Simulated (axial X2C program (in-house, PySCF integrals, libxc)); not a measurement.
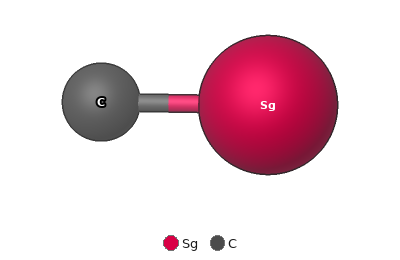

Fig. 1: The molecule at the reference distance of 1.771 Å.

**Relativistic diatomic calculation, with input and output: SgC⁺**

System: SgC⁺, single determinant with Ω = 1/2. The distance is the PBE0 minimum at charge 1.
Method: expectation values, HF and Kohn-Sham, two-component X2C with atomic mean-field Coulomb and Gaunt terms, Sg dyall-cv3z, C dyall-v3z (cores contracted) (axial X2C program (in-house, PySCF integrals, libxc)).

**Log**
```
two-component X2C + atomic mean field  PBE0
basis functions 264  fitting functions 1197  grid points 5078
iter        total energy     max residual
   1     -40704.506685597     2.11e-05
   2     -40704.506685602     1.98e-05
   3     -40704.506685612     1.10e-05
   4     -40704.506685617     1.21e-05
   5     -40704.506685618     3.48e-06
converged
one-electron -55196.66511359  Coulomb 15001.16462486  exact exchange -158.80046222  xc functional -489.27101459  nuclear repulsion 190.03766581  atomic mean-field constant -50.97238589
```

**Expectation values by level of theory**

| quantity | PBE0 | HF | r2SCAN | PBE50 | LDA |
| --- | --- | --- | --- | --- | --- |
| effective field for an electron dipole moment (GV/cm) | 68.4 | 1310 | 78.0 | 120 | 29.9 |
| field gradient at the first nucleus (a.u.) | −18.6 | −18.2 | −19.0 | −19.2 | −17.9 |
| field gradient at the second nucleus (a.u.) | −0.00740 | −0.202 | 0.0139 | −0.0816 | 0.0553 |
| A∥/gI, first nucleus (MHz) | 6720 | 6330 | 5790 | 7480 | 4170 |
| A∥/gI, second nucleus (MHz) | 465 | 555 | 476 | 485 | 459 |

Each column comes from one determinant, in a basis with contracted cores. The levels disagree widely: the effective field runs from 29.9 to 1310 GV/cm and the field gradient at the second nucleus runs from −0.202 to 0.0553 a.u. They may not all have settled in the same state, and these values aren't reliable properties of the molecule.

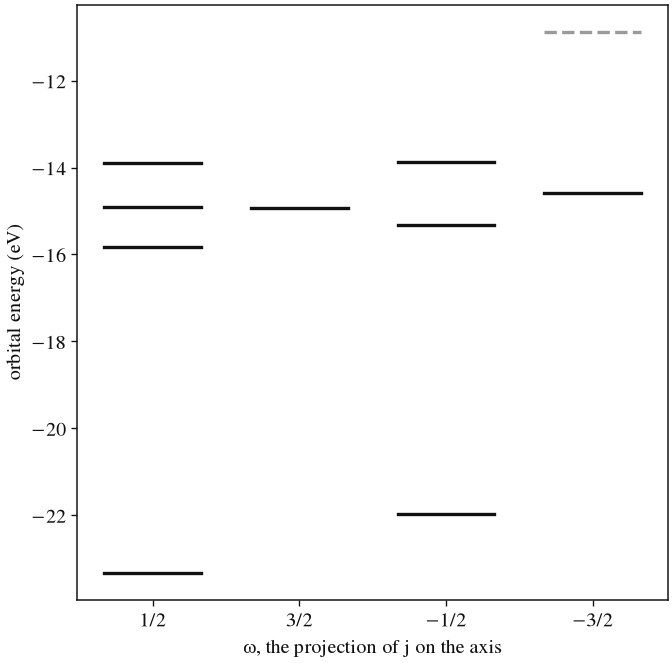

Fig. 2: Orbital energies (PBE0) near the frontier at 1.77 Å, filled (solid) and empty (dashed). The highest filled spinor (−1/2; 51 % Sg s, 30 % Sg d) lies at −13.86 eV, the lowest empty one (−3/2; 91 % Sg d, 7 % C p) at −10.87 eV.

**Input**
```
{"zs": [106, 6], "q": 1, "bas": ["dyall-cv3z", "dyall-v3z"], "r0": 1.95, "levels": ["PBE0", "HF", "r2SCAN", "PBE50", "LDA"], "nst": 3}
```

The line is the task of a batch: nuclear charges, charge, bases, the levels to run, a first guess of the distance and further settings. This report covers the levels named above. The log is that of the reference distance, started from orbitals converged before.

The run was one of a batch that the task file lists, launched with:
```bash
python <driver script> task.json out
```

**Summary**

- outcome: converged; the levels of theory disagree widely
- hardware: 1 thread of Arm Neoverse V2, 24 GiB of memory available, shared host
- wall time: 11 s
- peak memory: 0.5 GiB
